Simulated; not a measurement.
AlBrH₂

The calculation's input:

```
crystal:
  periodic: [false, false, false]
  atoms:
    - {symbol: Al, position_ang: [-0.175202, 0.042681, -0.085947]}
    - {symbol: Br, position_ang: [1.804264, -0.438552, 0.884589]}
    - {symbol: H, position_ang: [-0.321169, -0.249144, -1.627550]}
    - {symbol: H, position_ang: [-1.307893, 0.645115, 0.828908]}
basis:
  gaussian: {orbitals: def2-TZVPP}
hamiltonian: {xc: pbe0, dispersion: d4}
output: {orbitals: {seedname: orbitals}}
```

Run with:

```sh
dft run in.yaml --threads 2 --pin off --events-out ev --progress --plain --max-ram 4352MiB
```

The reactant side of a reaction path; geometry: PBE0-D4/def2-TZVP.

The calculation used an electronic-structure code, RKS PBE0-D4/def2-TZVPP.

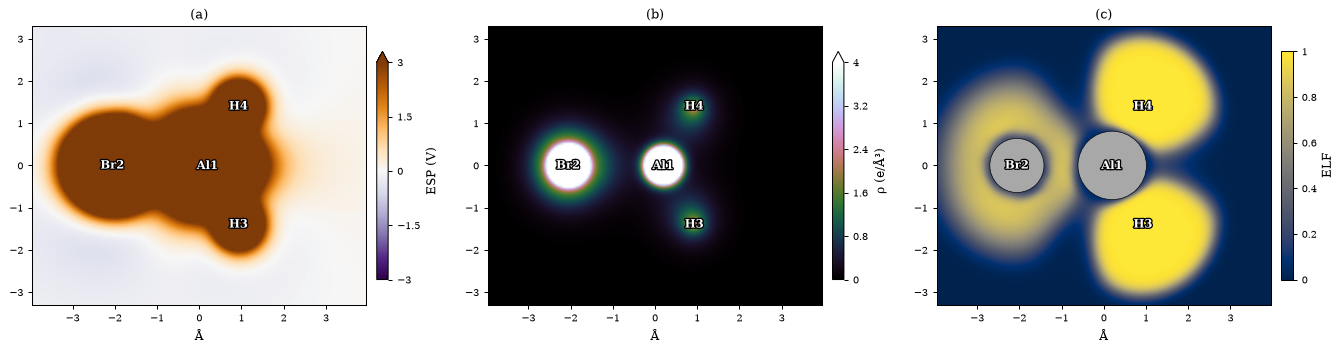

Figure 1. (a) electrostatic potential; (b) total electron density; (c) ELF on the molecular plane. Grey discs cover the atomic cores in the ELF map.

> Describe what can be read from this map.

Atoms in the plane: Al, Br and H.
Al–Br (2.26 Å): ρ at the midpoint is about 0.66 e/Å³; the ELF peaks at about 0.85 in the valence shell of Br, 1.1 Å from its nucleus, and is about 0.80 at the midpoint.
Al–H (1.58 Å): ρ at the midpoint is about 0.57 e/Å³; the ELF climbs to about 1 towards the hydrogen.
The ELF also peaks beside Br2, away from the bonds: lone-pair regions.
In this plane, outside the dense part of the molecule, the potential is most negative (−0.5 V) near Br2.

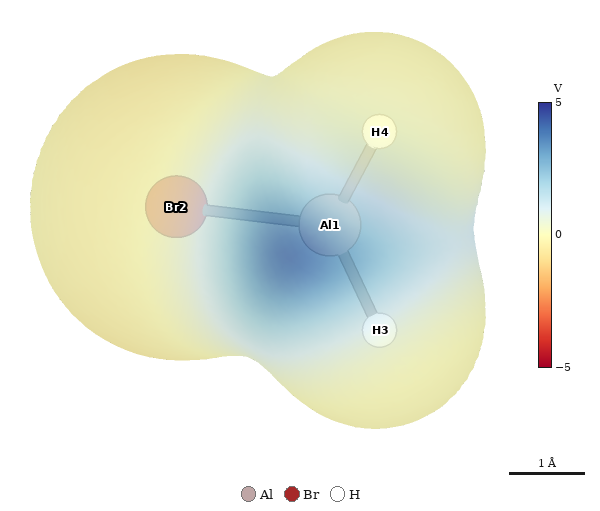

Figure 2. The molecular electrostatic potential painted on the density surface at 0.002 e/bohr³, seen at a tilt; the colour scale runs from red (negative) to blue (positive).

> Which sites attract a positive test charge, and which a negative one?

A positive charge is drawn to the negative regions and a negative charge to the positive ones. The most negative region (about −0.4 V) lies over Br2, the most positive (about +4.0 V) over Al1.

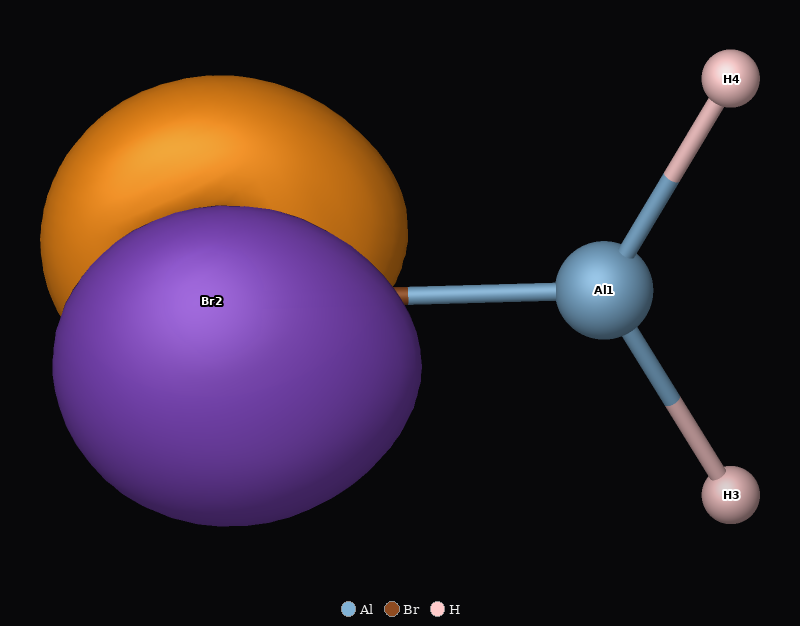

Figure 3. The HOMO−1 at ±0.2 Å⁻³ᐟ² (orange and purple are the two phases), seen at an oblique angle.

> What is the character of this orbital?

Its weight (Hirshfeld) is mainly on Br2 (about 90 %); it changes sign across the molecular plane (π type). Its energy is −8.85 eV.

Time and hardware: the PBE0-D4/def2-TZVPP run behind this (4 atoms in its input) took 0.85 s of wall time on 2 threads of Intel Xeon Platinum 8559C. The host was shared with other jobs. The program was a development build.
